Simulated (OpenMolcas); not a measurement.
## C8H18: single-point calculation (part 1 of 2)

System: C8H18, SMILES CCCC(C)CCC.
Method: HF/ANO-S-MB, RHF (OpenMolcas 26.06).

The geometry comes from this level: PBE0-D4/def2-TZVP.

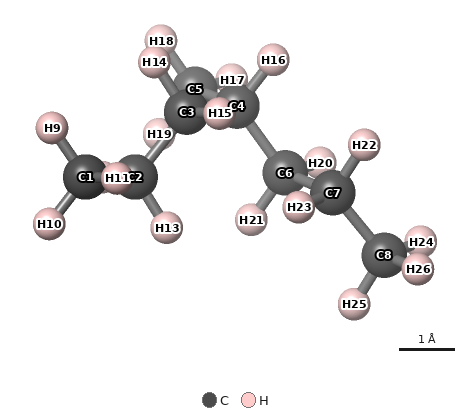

Figure 1. The input geometry (ball-and-stick view, seen at a tilt; atoms are numbered from 1 in the order of the input). Bond lengths as drawn: C–C 1.52 to 1.53 Å and C–H 1.09 to 1.10 Å.

## Input
```
&gateway
 coord = struct.xyz
 basis = ANO-S-MB
 group = NoSym

&seward

&scf
 prorbitals = 1 1
```

## File struct.xyz
```
26

C     -0.811100    -1.040700    -2.907500
C     -0.776500    -0.191200    -1.648600
C     -0.772600    -1.037700    -0.384500
C     -0.788600    -0.265200     0.937300
C     -2.109600     0.461400     1.152200
C      0.381700     0.703600     1.090700
C      1.759500     0.075100     0.965300
C      2.879100     1.062100     1.246600
H     -1.708200    -1.665600    -2.935900
H     -0.805900    -0.425400    -3.810200
H      0.054100    -1.708300    -2.955400
H     -1.637400     0.485200    -1.643900
H      0.112100     0.448800    -1.669300
H     -1.644000    -1.703900    -0.403100
H      0.102400    -1.697100    -0.407700
H     -0.693300    -1.014800     1.734800
H     -2.145000     0.923500     2.142200
H     -2.958300    -0.223100     1.071500
H     -2.252800     1.257900     0.416900
H      0.301400     1.185200     2.073200
H      0.284400     1.514600     0.358000
H      1.833500    -0.773700     1.655700
H      1.889000    -0.340900    -0.039400
H      2.802900     1.466300     2.260000
H      2.840600     1.907400     0.553500
H      3.862400     0.596600     1.147300
```

Run on 1 thread of Arm Neoverse V1, 24 GiB of memory available, shared host.

Launched with:
```bash
export MOLCAS_MEM=1860
pymolcas step1.input > step1.log
```

## Output
```
--- Start Module: gateway ---

                                              &GATEWAY

                       available to each process: 1.9 GB of memory, 1 thread

++    Symmetry information:
      ---------------------

                    Character Table for C1

                             E
                    a        1  x, y, xy, Rz, z, xz, Ry, yz, Rx, I
--

++    Basis set information:
      ----------------------

      Basis set label: C.ANO-S...2S1P.

      Electronic valence basis set:
      ------------------
      Associated Effective Charge   6.000000 au
      Associated Actual Charge      6.000000 au
      Nuclear Model: Point charge

      Shell  nPrim  nBasis  Cartesian Spherical Contaminant
         s      10       2        X
         p       6       1        X

      Basis set label: H.ANO-S...1S.

      Electronic valence basis set:
      ------------------
      Associated Effective Charge   1.000000 au
      Associated Actual Charge      1.000000 au
      Nuclear Model: Point charge

      Shell  nPrim  nBasis  Cartesian Spherical Contaminant
         s       7       1        X
--

++    Molecular structure info:
      -------------------------

                    ************************************************
                    **** Cartesian Coordinates / bohr, angstrom ****
                    ************************************************

     Center  Label                x              y              z                     x              y              z
        1      C1              -1.532757      -1.966638      -5.494379             -0.811100      -1.040700      -2.907500
        2      C2              -1.467372      -0.361316      -3.115402             -0.776500      -0.191200      -1.648600
        3      C3              -1.460002      -1.960969      -0.726600             -0.772600      -1.037700      -0.384500
        4      C4              -1.490238      -0.501155       1.771240             -0.788600      -0.265200       0.937300
        5      C5              -3.986566       0.871920       2.177342             -2.109600       0.461400       1.152200
        6      C6               0.721308       1.329611       2.061124              0.381700       0.703600       1.090700
        7      C7               3.324973       0.141918       1.824153              1.759500       0.075100       0.965300
        8      C8               5.440710       2.007078       2.355733              2.879100       1.062100       1.246600
        9      H9              -3.228030      -3.147528      -5.548047             -1.708200      -1.665600      -2.935900
       10      H10             -1.522930      -0.803889      -7.200234             -0.805900      -0.425400      -3.810200
       11      H11              0.102234      -3.228219      -5.584897              0.054100      -1.708300      -2.955400
       12      H12             -3.094238       0.916895      -3.106521             -1.637400       0.485200      -1.643900
       13      H13              0.211838       0.848109      -3.154520              0.112100       0.448800      -1.669300
       14      H14             -3.106710      -3.219904      -0.761749             -1.644000      -1.703900      -0.403100
       15      H15              0.193508      -3.207054      -0.770441              0.102400      -1.697100      -0.407700
       16      H16             -1.310147      -1.917694       3.278297             -0.693300      -1.014800       1.734800
       17      H17             -4.053463       1.745162       4.048171             -2.145000       0.923500       2.142200
       18      H18             -5.590377      -0.421598       2.024842             -2.958300      -0.223100       1.071500
       19      H19             -4.257175       2.377086       0.787827             -2.252800       1.257900       0.416900
       20      H20              0.569563       2.239703       3.917780              0.301400       1.185200       2.073200
       21      H21              0.537438       2.862179       0.676522              0.284400       1.514600       0.358000
       22      H22              3.464813      -1.462081       3.128820              1.833500      -0.773700       1.655700
       23      H23              3.569693      -0.644208      -0.074455              1.889000      -0.340900      -0.039400
       24      H24              5.296713       2.770905       4.270781              2.802900       1.466300       2.260000
       25      H25              5.367956       3.604464       1.045963              2.840600       1.907400       0.553500
       26      H26              7.298878       1.127411       2.168083              3.862400       0.596600       1.147300

                    *************************************************
                    **** InterNuclear Distances / bohr, angstrom ****
                    *************************************************

     Atom centers         bohr        angstrom
   26 H26       8 C8      2.064416        1.092442
   10 H10       1 C1      2.064467        1.092469
   17 H17       5 C5      2.065679        1.093110
   18 H18       5 C5      2.066072        1.093318
   19 H19       5 C5      2.066279        1.093428
    9 H9        1 C1      2.066720        1.093661
   24 H24       8 C8      2.066780        1.093693
   25 H25       8 C8      2.066985        1.093802
   11 H11       1 C1      2.067118        1.093872
   12 H12       2 C2      2.068959        1.094846
   23 H23       7 C7      2.069443        1.095102
   13 H13       2 C2      2.069779        1.095280
   15 H15       3 C3      2.070929        1.095888
   22 H22       7 C7      2.072324        1.096626
   14 H14       3 C3      2.073113        1.097044
   20 H20       6 C6      2.073274        1.097129
   21 H21       6 C6      2.073571        1.097286
   16 H16       4 C4      2.076110        1.098630
    8 C8        7 C7      2.870147        1.518816
    2 C2        1 C1      2.870690        1.519104
    7 C7        6 C6      2.871557        1.519563
    3 C3        2 C2      2.874948        1.521357
    5 C5        4 C4      2.877831        1.522882
    6 C6        4 C4      2.885598        1.526993
    4 C4        3 C3      2.893298        1.531067
   15 H15      14 H14     3.300254        1.746419
   21 H21      20 H20     3.300646        1.746627
   13 H13      12 H12     3.307140        1.750063
   23 H23      22 H22     3.307701        1.750360
   19 H19      17 H17     3.327262        1.760711
   11 H11       9 H9      3.331446        1.762925
   25 H25      24 H24     3.331568        1.762990
   26 H26      25 H25     3.335177        1.764900
   11 H11      10 H10     3.335843        1.765252
   10 H10       9 H9      3.336125        1.765401
   26 H26      24 H24     3.336327        1.765508
   19 H19      18 H18     3.337704        1.766237
   18 H18      17 H17     3.339284        1.767073
   16 H16       3 C3      4.007933        2.120907
   16 H16       6 C6      4.019118        2.126826
   16 H16       5 C5      4.019610        2.127086
   15 H15       2 C2      4.044205        2.140101
   20 H20       4 C4      4.045086        2.140567
   20 H20       7 C7      4.046759        2.141453
   14 H14       2 C2      4.049524        2.142916
   14 H14       4 C4      4.052235        2.144350
   23 H23       8 C8      4.054114        2.145344
   13 H13       1 C1      4.054794        2.145704
   12 H12       1 C1      4.056458        2.146585
   22 H22       6 C6      4.057134        2.146943
   21 H21       7 C7      4.060447        2.148696
   22 H22       8 C8      4.066559        2.151930
   23 H23       6 C6      4.070621        2.154080
   13 H13       3 C3      4.071949        2.154782
   12 H12       3 C3      4.076377        2.157126
   15 H15       4 C4      4.076400        2.157138
   21 H21       4 C4      4.076996        2.157453
   25 H25       7 C7      4.094945        2.166952
    9 H9        2 C2      4.096420        2.167732
   11 H11       2 C2      4.096486        2.167767
   24 H24       7 C7      4.096989        2.168033
   17 H17       4 C4      4.098838        2.169012
   26 H26       7 C7      4.108699        2.174230
   18 H18       4 C4      4.108744        2.174254
   10 H10       2 C2      4.109113        2.174449
   19 H19       4 C4      4.111851        2.175898
   23 H23      15 H15     4.295486        2.273073
   19 H19      12 H12     4.318625        2.285318
   21 H21      13 H13     4.340435        2.296859
   16 H16      15 H15     4.507295        2.385158
   20 H20      16 H16     4.607191        2.438020
   16 H16      14 H14     4.609269        2.439120
   17 H17      16 H16     4.640582        2.455690
   20 H20      17 H17     4.651230        2.461325
   18 H18      14 H14     4.665212        2.468724
   23 H23      21 H21     4.696092        2.485065
   26 H26      23 H23     4.698344        2.486256
   13 H13      10 H10     4.701737        2.488052
   15 H15      13 H13     4.704096        2.489300
   18 H18      16 H16     4.704234        2.489374
   12 H12      10 H10     4.710477        2.492677
   26 H26      22 H22     4.725308        2.500526
    6 C6        5 C5      4.731498        2.503801
   12 H12       9 H9      4.743257        2.510023
   13 H13      11 H11     4.747125        2.512070
   25 H25      23 H23     4.747662        2.512355
   24 H24      22 H22     4.751643        2.514461
   14 H14      12 H12     4.755126        2.516304
   22 H22      20 H20     4.765306        2.521691
    3 C3        1 C1      4.768337        2.523296
   24 H24      20 H20     4.769982        2.524166
    8 C8        6 C6      4.776872        2.527812
    5 C5        3 C3      4.779295        2.529094
   14 H14       9 H9      4.788383        2.533903
   23 H23      13 H13     4.794684        2.537237
   22 H22      16 H16     4.798976        2.539509
   15 H15      11 H11     4.815367        2.548182
   21 H21      19 H19     4.820375        2.550833
    6 C6        3 C3      4.832953        2.557489
    7 C7        4 C4      4.858251        2.570876
    4 C4        2 C2      4.888697        2.586987
   25 H25      21 H21     4.901161        2.593583
   20 H20       5 C5      5.065400        2.680494
   14 H14       5 C5      5.114238        2.706338
   20 H20       8 C8      5.120760        2.709789
   14 H14       1 C1      5.142547        2.721319
   21 H21       5 C5      5.165289        2.733353
   15 H15       1 C1      5.180174        2.741230
   17 H17       6 C6      5.188398        2.745582
   18 H18       3 C3      5.196161        2.749690
   22 H22       4 C4      5.226751        2.765878
   23 H23       3 C3      5.239941        2.772858
   19 H19       6 C6      5.244405        2.775220
   21 H21       8 C8      5.252906        2.779718
   11 H11       3 C3      5.258284        2.782564
   13 H13       6 C6      5.262542        2.784817
   15 H15       7 C7      5.268169        2.787795
    9 H9        3 C3      5.270692        2.789130
   25 H25       6 C6      5.272271        2.789965
   16 H16       7 C7      5.276446        2.792175
   24 H24       6 C6      5.281500        2.794849
   12 H12       4 C4      5.326935        2.818893
   12 H12       5 C5      5.358870        2.835792
   21 H21       2 C2      5.365527        2.839314
   15 H15       6 C6      5.373795        2.843690
   19 H19       3 C3      5.379255        2.846579
   22 H22      15 H15     5.380576        2.847278
   13 H13       4 C4      5.383372        2.848758
   23 H23       4 C4      5.387945        2.851178
   21 H21       3 C3      5.405671        2.860558
   19 H19       2 C2      5.524223        2.923293
   21 H21      12 H12     5.593265        2.959828
--

            Nuclear Potential Energy            404.49200679 au

--- Stop Module: gateway /rc=_RC_ALL_IS_WELL_ ---

--- Start Module: seward ---

                                              &SEWARD

                       available to each process: 1.9 GB of memory, 1 thread

               SEWARD will generate:
                  Multipole Moment integrals up to order  2
                  Kinetic Energy integrals
                  Nuclear Attraction integrals (point charge)
                  One-Electron Hamiltonian integrals
                  Velocity integrals
                  Orbital angular momentum around ( -0.0433  -0.0423   0.0822 )
                  Velocity quadrupole around ( -0.0433  -0.0423   0.0822 )
                  Two-Electron Repulsion integrals

                   Integrals are discarded if absolute value <: 1.00E-14
                   Integral cutoff threshold is set to       <: 1.00E-16

            Nuclear Potential Energy            404.49200679 au

      Basis set specifications :
      Symmetry species         a
      Basis functions           58

--- Stop Module: seward /rc=_RC_ALL_IS_WELL_ ---
--- Module seward spent 6 seconds ---

--- Start Module: scf ---

                                                &SCF

                       available to each process: 1.9 GB of memory, 1 thread

++    Input section:
      --------------

      Header of the integral files:
```

Run time: the OpenMolcas run behind this (26 atoms in its input) took 8.4 s of wall time on one thread of Arm Neoverse V1. The machine was shared with other jobs.
